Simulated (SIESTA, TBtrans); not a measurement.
**Green-function transport: 7 layers of LiF(001) between ordered CoFe, Fe at both faces (100) leads (relaxed at zero bias, lead layers held)**

A study of how the conductance of 7 layers of LiF(001) between ordered CoFe, Fe at both faces (100) leads (relaxed at zero bias, lead layers held) changes with the level of theory. The current runs along the third cell vector; the first and last atoms are layers of the leads.

Main program and level: SIESTA 5.4.2 and TBtrans 5.4.2; PBE, numerical atomic orbitals (DZP), PseudoDojo norm-conserving files converted to PSML; other levels are named step by step, in the first sound run; inputs show where later runs differ.

### Step 1. The starting structure

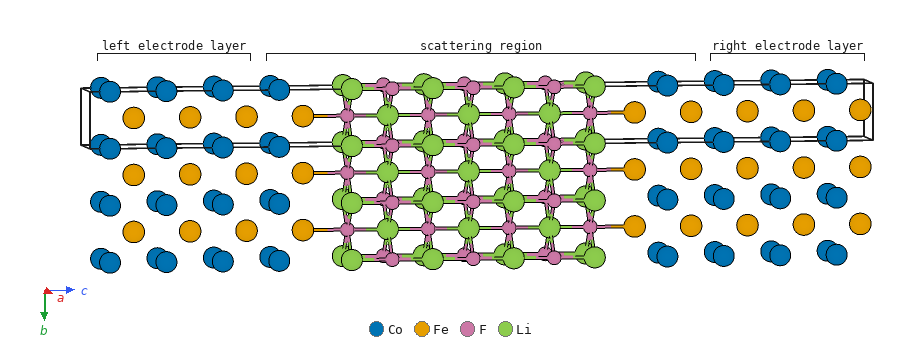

The cell as given, from the side, with the c axis across the page (cobalt blue, iron orange, fluorine pink, lithium green). 1×3×1 cells are drawn. Some periodic images of atoms are drawn too.

The cell holds 31 atoms: 8 Co, 9 Fe, 7 F and 7 Li. Its edges and angles: a = 2.857 Å, b = 2.857 Å, c = 39.656 Å, α = 90.0°, β = 90.0°, γ = 90.0°. Regions: left electrode layer, 6 atoms (3 Co and 3 Fe); scattering region, 19 atoms (2 Co, 3 Fe, 7 F and 7 Li); right electrode layer, 6 atoms (3 Co and 3 Fe). The structure's axis is c.

### Step 2. Relaxing the channel

The cell was put together by a script, and a conductance hangs on how the channel binds, so the channel relaxes first, in a cell of fixed length. The input lists the atoms that are held; the electrode layers are among them, since they must match the electrode run.

The input, RELAX.fdf:

```
SystemLabel RELAX
NumberOfAtoms 31
NumberOfSpecies 4
%block ChemicalSpeciesLabel
  1 27 Co
  2 26 Fe
  3 9 F
  4 3 Li
%endblock ChemicalSpeciesLabel
LatticeConstant 1.0 Ang
%block LatticeVectors
  2.857000 0.000000 0.000000
  0.000000 2.857000 0.000000
  0.000000 0.000000 39.656000
%endblock LatticeVectors
AtomicCoordinatesFormat Ang
%block AtomicCoordinatesAndAtomicSpecies
  0.000000 0.000000 0.714250 1
  1.428500 1.428500 2.142750 2
  0.000000 0.000000 3.571250 1
  1.428500 1.428500 4.999750 2
  0.000000 0.000000 6.428250 1
  1.428500 1.428500 7.856750 2
  0.000000 0.000000 9.285250 1
  1.428500 1.428500 10.713750 2
  1.428500 1.428500 12.963750 3
  0.000000 0.000000 12.963750 4
  0.000000 0.000000 15.013750 3
  1.428500 1.428500 15.013750 4
  1.428500 1.428500 17.063750 3
  0.000000 0.000000 17.063750 4
  0.000000 0.000000 19.113750 3
  1.428500 1.428500 19.113750 4
  1.428500 1.428500 21.163750 3
  0.000000 0.000000 21.163750 4
  0.000000 0.000000 23.213750 3
  1.428500 1.428500 23.213750 4
  1.428500 1.428500 25.263750 3
  0.000000 0.000000 25.263750 4
  1.428500 1.428500 27.513750 2
  0.000000 0.000000 28.942250 1
  1.428500 1.428500 30.370750 2
  0.000000 0.000000 31.799250 1
  1.428500 1.428500 33.227750 2
  0.000000 0.000000 34.656250 1
  1.428500 1.428500 36.084750 2
  0.000000 0.000000 37.513250 1
  1.428500 1.428500 38.941750 2
%endblock AtomicCoordinatesAndAtomicSpecies
%block DM.InitSpin
  1 1.80
  2 2.60
  3 1.80
  4 2.60
  5 1.80
  6 2.60
  7 1.80
  8 2.60
  23 2.60
  24 1.80
  25 2.60
  26 1.80
  27 2.60
  28 1.80
  29 2.60
  30 1.80
  31 2.60
%endblock DM.InitSpin
XC.Functional GGA
XC.Authors PBE
PAO.BasisSize DZP
PAO.EnergyShift 0.01 Ry
PAO.SplitNorm 0.15
Mesh.Cutoff 200 Ry
ElectronicTemperature 1200 K
Spin polarized
MaxSCFIterations 100
SCF.MustConverge false
SCF.DM.Tolerance 0.001
SCF.H.Tolerance 0.01 eV
SCF.Mixer.Method Pulay
SCF.Mixer.Weight 0.1
SCF.Mixer.History 8
WriteMullikenPop 1
PAO.Polarization.NonPerturbative true
%block kgrid.MonkhorstPack
  4 0 0 0.0
  0 4 0 0.0
  0 0 1 0.0
%endblock kgrid.MonkhorstPack
Diag.ParallelOverK true
MD.TypeOfRun Broyden
MD.Steps 14
MD.MaxForceTol 0.1 eV/Ang
MD.MaxDispl 0.15 Ang
Geometry.Must.Converge false
WriteForces true
WriteMDXmol true
%block Geometry.Constraints
  atom [1 -- 6]
  atom [26 -- 31]
%endblock Geometry.Constraints
```

The run is started by

```bash
OMP_NUM_THREADS=1 mpirun -n 4 siesta RELAX.fdf > relax.out
```

Log:

```text
[set-up: chosen lines alone; mixer, timer, moment and ruler lines and repeats of a warning are left out throughout]
                           *  WELCOME TO SIESTA  *
reinit: Reading from file RELAX.fdf
reinit: System Label: RELAX
Semicore shell(s) with  8 electrons included in the valence for Co
Semicore shell(s) with  8 electrons included in the valence for Fe
Semicore shell(s) with  2 electrons included in the valence for Li
%block PAO.Basis                 # Define Basis set
# WARNING: This information might be incomplete!
Co                    5                    # Species label, number of l-shells
 n=3   0   1                         # n, l, Nzeta
   2.290
   1.000
 n=4   0   2                         # n, l, Nzeta
   6.393      4.640
   1.000      1.000
 n=3   1   1                         # n, l, Nzeta
   2.537
   1.000
 n=4   1   1                         # n, l, Nzeta
   6.393
   1.000
 n=3   2   2                         # n, l, Nzeta
   3.921      2.439
   1.000      1.000
Fe                    5                    # Species label, number of l-shells
 n=3   0   1                         # n, l, Nzeta
   2.379
   1.000
 n=4   0   2                         # n, l, Nzeta
   6.575      4.796
   1.000      1.000
 n=3   1   1                         # n, l, Nzeta
   2.635
   1.000
 n=4   1   1                         # n, l, Nzeta
   6.575
   1.000
 n=3   2   2                         # n, l, Nzeta
   4.098      2.575
   1.000      1.000
F                     3                    # Species label, number of l-shells
 n=2   0   2                         # n, l, Nzeta
   3.215      2.050
   1.000      1.000
 n=2   1   2                         # n, l, Nzeta
   3.929      2.489
   1.000      1.000
 n=3   2   1                         # n, l, Nzeta
   3.929
   1.000
Li                    3                    # Species label, number of l-shells
 n=1   0   1                         # n, l, Nzeta
   2.447
   1.000
 n=2   0   2                         # n, l, Nzeta
   8.986      6.783
   1.000      1.000
 n=2   1   1                         # n, l, Nzeta
   8.986
   1.000
%endblock PAO.Basis
siesta: System type = bulk
initatomlists: Number of atoms, orbitals, and projectors:     31   456   453
redata: Spin configuration                          = collinear
redata: Mesh Cutoff                                 =   200.0000 Ry
redata: Max. number of SCF Iter                     =      100
Total number of electrons:   350.000000
siesta: k-grid: Number of k-points = 11
  [ 1 -- 6 ]
  [ 26 -- 31 ]
                        Begin Broyden opt. move =      0
Attempting to read DM from file... Failed...
InitMesh: MESH = 30 x 30 x 360 = 324000
InitMesh: Mesh cutoff (required, used) =   200.000   227.766 Ry
[...]
iscf     Eharris(eV)        E_KS(eV)     FreeEng(eV)     dDmax    Ef(eV) dHmax(eV)
   scf:    1   -68021.477878   -69407.827856   -69408.577237  0.656477 -1.990080229.760128
   scf:    2   517606.476415   119227.223504   119226.852838 13.988164 -5.708896**********
   scf:    3     7888.258648   -62785.380258   -62786.259601 14.139374 -3.398226912.818822
   scf:    4   -66546.296509   -69753.953490   -69754.726711  0.730301 -3.265512167.040227
   scf:    5   -70045.445495   -69969.020977   -69969.659289  0.368630 -3.347387 85.852541
   scf:    6   -69888.079026   -70019.671285   -70020.181445  0.362716 -3.748698 74.955444
   scf:    7   -69997.351314   -70035.480375   -70035.969017  0.105499 -3.823857 50.485568
   scf:    8   -70083.260930   -70070.759185   -70071.250776  0.187162 -4.074774 21.350880
   scf:    9   -70009.461685   -70050.211997   -70050.725793  0.114327 -4.454154 51.305819
   scf:   10   -70065.675231   -70075.157155   -70075.653111  0.194752 -4.222422 13.798899
   scf:   11   -70053.278235   -70070.435070   -70070.973204  0.096860 -4.586059 31.784244
   scf:   12   -70072.579248   -70071.899689   -70072.401761  0.023560 -4.569693 28.840887
[... 118 or more further cycles, with the geometry moves between them ...]
   scf:    9   -70081.076210   -70081.074408   -70081.488656  0.001002 -5.074187  0.381132
   scf:   10   -70081.074321   -70081.074414   -70081.488658  0.000356 -5.073418  0.382356
   scf:   11   -70081.074299   -70081.074819   -70081.489285  0.001728 -5.058295  0.206686
   scf:   12   -70081.074878   -70081.075217   -70081.489686  0.000656 -5.054390  0.133787
   scf:   13   -70081.074727   -70081.075146   -70081.489556  0.000647 -5.044838  0.165046
   scf:   14   -70081.075168   -70081.075338   -70081.489805  0.000630 -5.044599  0.097438
   scf:   15   -70081.075055   -70081.075324   -70081.489809  0.000627 -5.044609  0.107705
   scf:   16   -70081.074828   -70081.075276   -70081.489787  0.000475 -5.044944  0.109753
   scf:   17   -70081.075401   -70081.075435   -70081.489929  0.000319 -5.044520  0.030401
   scf:   18   -70081.075479   -70081.075470   -70081.489940  0.000086 -5.044252  0.023460
   scf:   19   -70081.075499   -70081.075491   -70081.489945  0.000090 -5.044096  0.011909
   scf:   20   -70081.075527   -70081.075509   -70081.489948  0.000035 -5.044081  0.008644
SCF Convergence by DM+H criterion
max |DM_out - DM_in|         :     0.0000345272
max |H_out - H_in|      (eV) :     0.0086440446
SCF cycle converged after 20 iterations
[...]
siesta: E_KS(eV) =           -70081.0755
[...]
Max    0.093827    constrained
[...]
outcoor: Relaxed atomic coordinates (Ang):
[...]
siesta: Final energy (eV):
siesta:  Band Struct. =  -12241.178883
siesta:       Kinetic =   33006.529552
siesta:       Hartree =  169514.057809
siesta:         Edftu =       0.000000
siesta:       Eso     =       0.000000
siesta:    Ext. field =       0.000000
siesta:         Exch. =  -11259.377022
siesta:         Corr. =    -590.841494
siesta:     Bulk bias =       0.000000
siesta:   Exch.-corr. =  -11850.218515
siesta:  Ion-electron = -373712.322478
siesta:       Ion-ion =  112960.878122
siesta:       Ekinion =       0.000000
siesta: D3 dispersion =       0.000000
siesta:         Total =  -70081.075509
siesta:         Fermi =      -5.044081
siesta: Atomic forces (eV/Ang):
siesta:      1    0.000000    0.000000    0.013726
siesta:      2   -0.000000    0.000000   -0.021545
siesta:      3   -0.000000   -0.000000    0.003460
siesta:      4   -0.000000    0.000000   -0.036826
siesta:      5    0.000000   -0.000000    0.078187
siesta:      6   -0.000000   -0.000000   -0.150224
siesta:      7   -0.000000    0.000000   -0.091301
siesta:      8    0.000000   -0.000000   -0.069547
siesta:      9    0.000000   -0.000000   -0.046031
siesta:     10   -0.000000   -0.000000   -0.008692
siesta:     11    0.000000    0.000000    0.007836
siesta:     12    0.000000   -0.000000    0.048394
siesta:     13    0.000000    0.000000    0.009009
siesta:     14   -0.000000   -0.000000    0.000602
siesta:     15   -0.000000   -0.000000   -0.000380
siesta:     16    0.000000    0.000000    0.000282
siesta:     17    0.000000   -0.000000   -0.009942
siesta:     18   -0.000000   -0.000000   -0.000683
siesta:     19   -0.000000   -0.000000   -0.008586
siesta:     20    0.000000    0.000000   -0.048086
siesta:     21   -0.000000   -0.000000    0.042638
siesta:     22   -0.000000    0.000000    0.007944
siesta:     23   -0.000000   -0.000000    0.061923
siesta:     24   -0.000000    0.000000    0.093827
siesta:     25    0.000000   -0.000000    0.051780
siesta:     26    0.000000   -0.000000   -0.002877
siesta:     27   -0.000000    0.000000    0.056698
siesta:     28    0.000000   -0.000000   -0.002228
siesta:     29   -0.000000    0.000000    0.024844
siesta:     30    0.000000   -0.000000   -0.011865
siesta:     31    0.000000   -0.000000    0.004858
siesta: ----------------------------------------
siesta:    Tot   -0.000000   -0.000000   -0.002803
[...]
WARNING: BASIS_ENTHALPY and BASIS_HARRIS_ENTHALPY files are deprecated. They will be removed in future releases.
[...]
Mulliken Atomic Populations:
Atom #   charge [q] valence [e]      Sz [e]  Species
     1    -0.009229   17.009229    1.775082  Co
     2     0.009240   15.990760    2.979141  Fe
     3    -0.010439   17.010439    1.779404  Co
     4     0.011070   15.988930    2.990406  Fe
     5    -0.010787   17.010787    1.780153  Co
     6     0.025432   15.974568    2.987494  Fe
     7    -0.173642   17.173642    1.766173  Co
     8     0.315347   15.684653    3.145919  Fe
     9    -0.335847    7.335847    0.020907  F
    10     0.154813    2.845187   -0.028342  Li
    11    -0.390712    7.390712    0.000414  F
    12     0.418188    2.581812    0.004290  Li
    13    -0.392475    7.392475    0.000005  F
    14     0.384208    2.615792    0.001041  Li
    15    -0.391758    7.391758    0.000003  F
    16     0.392323    2.607677   -0.000127  Li
    17    -0.392466    7.392466    0.000005  F
    18     0.384222    2.615778    0.001046  Li
    19    -0.390719    7.390719    0.000415  F
    20     0.418154    2.581846    0.004322  Li
    21    -0.335919    7.335919    0.020977  F
    22     0.154562    2.845438   -0.028252  Li
    23     0.315685   15.684315    3.147739  Fe
    24    -0.173163   17.173163    1.765156  Co
    25     0.025610   15.974390    2.987620  Fe
    26    -0.012331   17.012331    1.781314  Co
    27     0.011847   15.988153    2.990445  Fe
    28    -0.010636   17.010636    1.780049  Co
    29     0.009414   15.990586    2.979367  Fe
    30    -0.009178   17.009178    1.775137  Co
    31     0.009188   15.990812    2.974148  Fe
-------------------------------------------
 Total    -0.000000               41.381449
[...]
Job completed
Job completed
```

Run time: 9.3 min. Hardware: 4 MPI ranks of Arm Neoverse V2, shared host; peak memory 1.3 GiB.

Relaxation path:

| step | energy less that of the first step (eV) |
| --- | --- |
| 1 | 0.0000 |
| 2 | -0.0290 |
| 3 | -0.0655 |

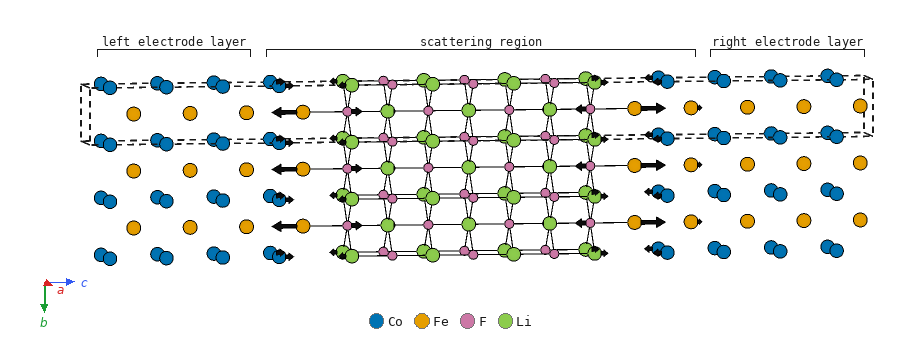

Displacements in the relaxation, exaggerated; the longest in the cell stands for 0.06 Å. 1×3×1 cells are drawn. Some periodic images of atoms are drawn too.

The atoms that moved most (Å):

| atom | dx | dy | dz | length |
| --- | --- | --- | --- | --- |
| Fe8 | 0.000 | 0.000 | -0.058 | 0.058 |
| Fe23 | 0.000 | 0.000 | 0.057 | 0.057 |
| F21 | 0.000 | 0.000 | -0.026 | 0.026 |
| F9 | 0.000 | 0.000 | 0.026 | 0.026 |
| Co7 | 0.000 | 0.000 | 0.021 | 0.021 |
| Co24 | 0.000 | 0.000 | -0.019 | 0.019 |
| Li22 | 0.000 | 0.000 | 0.017 | 0.017 |
| Li10 | 0.000 | 0.000 | -0.017 | 0.017 |

Final coordinates:

```xyz
31
Lattice="2.8570 0.0000 0.0000 0.0000 2.8570 0.0000 0.0000 0.0000 39.6560" Properties=species:S:1:pos:R:3 pbc="T T T"
Co    0.0000    0.0000    0.7143
Fe    1.4285    1.4285    2.1428
Co    0.0000    0.0000    3.5713
Fe    1.4285    1.4285    4.9998
Co    0.0000    0.0000    6.4283
Fe    1.4285    1.4285    7.8568
Co    0.0000    0.0000    9.3059
Fe    1.4285    1.4285   10.6562
F     1.4285    1.4285   12.9895
Li    0.0000    0.0000   12.9463
F     0.0000    0.0000   15.0145
Li    1.4285    1.4285   15.0188
F     1.4285    1.4285   17.0639
Li    0.0000    0.0000   17.0641
F     0.0000    0.0000   19.1137
Li    1.4285    1.4285   19.1138
F     1.4285    1.4285   21.1635
Li    0.0000    0.0000   21.1633
F     0.0000    0.0000   23.2130
Li    1.4285    1.4285   23.2088
F     1.4285    1.4285   25.2377
Li    0.0000    0.0000   25.2812
Fe    1.4285    1.4285   27.5710
Co    0.0000    0.0000   28.9230
Fe    1.4285    1.4285   30.3825
Co    0.0000    0.0000   31.7993
Fe    1.4285    1.4285   33.2278
Co    0.0000    0.0000   34.6563
Fe    1.4285    1.4285   36.0848
Co    0.0000    0.0000   37.5133
Fe    1.4285    1.4285   38.9418
```

This step gave:

```
free energy                            : -70081.4899 eV
Fermi energy                           : -5.044 eV
orbitals                               : 456
largest force component on a free atom : 0.09383 eV/Å
geometry steps                         : 4
```

Mulliken moment by element, in μB:

| element | atoms | mean | spread (r.m.s.) | least | largest |
| --- | --- | --- | --- | --- | --- |
| Co | 8 | 1.78 | 0.01 | 1.76 | 1.78 |
| Fe | 9 | 3.02 | 0.07 | 2.97 | 3.15 |
| F | 7 | 0.01 | 0.01 | 0.00 | 0.02 |
| Li | 7 | -0.01 | 0.01 | -0.03 | 0.00 |

The atoms farthest from the mean of their element:

| atom | x, y, z (Å) | Mulliken moment (μB) |
| --- | --- | --- |
| Fe23 | 1.43, 1.43, 27.57 | 3.15 |
| Fe8 | 1.43, 1.43, 10.66 | 3.15 |
| Fe31 | 1.43, 1.43, 38.94 | 2.97 |
| Fe2 | 1.43, 1.43, 2.14 | 2.98 |
| Fe29 | 1.43, 1.43, 36.08 | 2.98 |
| Fe6 | 1.43, 1.43, 7.86 | 2.99 |
| Fe25 | 1.43, 1.43, 30.38 | 2.99 |
| Fe27 | 1.43, 1.43, 33.23 | 2.99 |

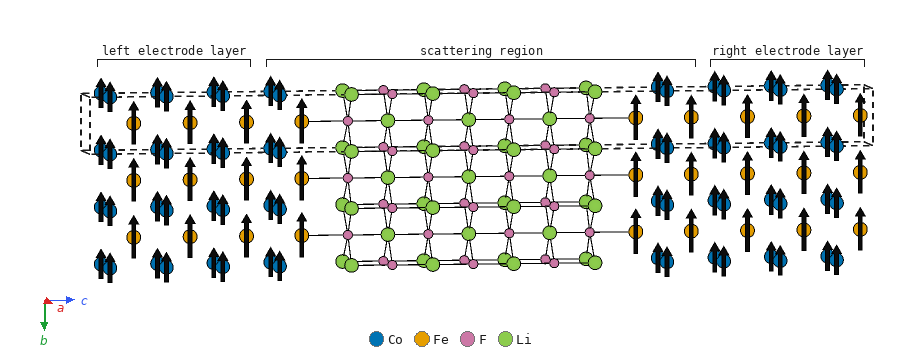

Mulliken moment as arrows, the longest 3.15 μB. Up and down stand for the sign. Arrows give size and sign along the axis of quantisation, drawn up and down the page. 1×3×1 cells are drawn. Some periodic images of atoms are drawn too.

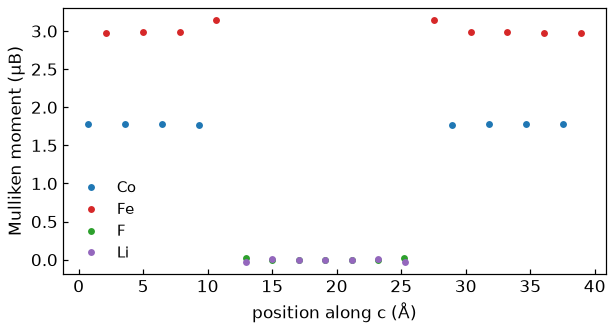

Mulliken moment along the cell.

The path lists 3 of the run's 4 geometries; the energy of the last one is missing from the table. From the first geometry to the last the energy changes by -0.0668 eV.

[end of part 1 of 5]

[Logs are printed without paths, hosts, clocks, repeated set-up lines and the standing remarks that a program may print on its own settings, such as how far it seeks lower states.]

[Hosts, paths, dates, database ids (printed as entryN), source tags and the programs' standing remarks are cut or masked in the printed files.]

[The hand estimate by Mott's formula is printed only where it lies within 25 % of the full integral.]
